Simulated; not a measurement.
# Layer-resolved density of states of 1T-IrSe₂ monolayer

The density of states of 1T-IrSe₂ monolayer, projected onto the atoms of each layer (PBE-D3(BJ), 18 × 18 k-points in the plane). Symbols along the top name the layers, the dashed line is the Fermi level. The brightest or darkest 1 % of values share one colour.

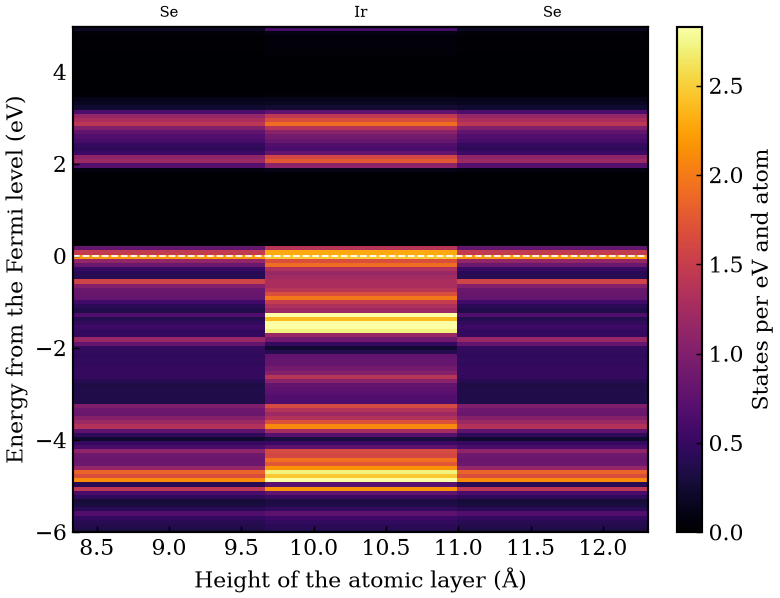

Within 1 eV of the Fermi level the Ir layer at 10.3 Å has the most states, 0.96 per eV and atom, and the Se layers at 9.0 and 11.7 Å the fewest, 0.58. Spin–orbit coupling is left out. Whether such a sheet can be made isn't tested here.

Unless a measurement is named, the values are calculated.

The run (SCF, bands and DOS, PBE-D3(BJ), IrSe2, 3 atoms, k-mesh 18×18×1, cutoff 420 eV) took 24 s on 2 threads of Arm Neoverse V1, shared host.
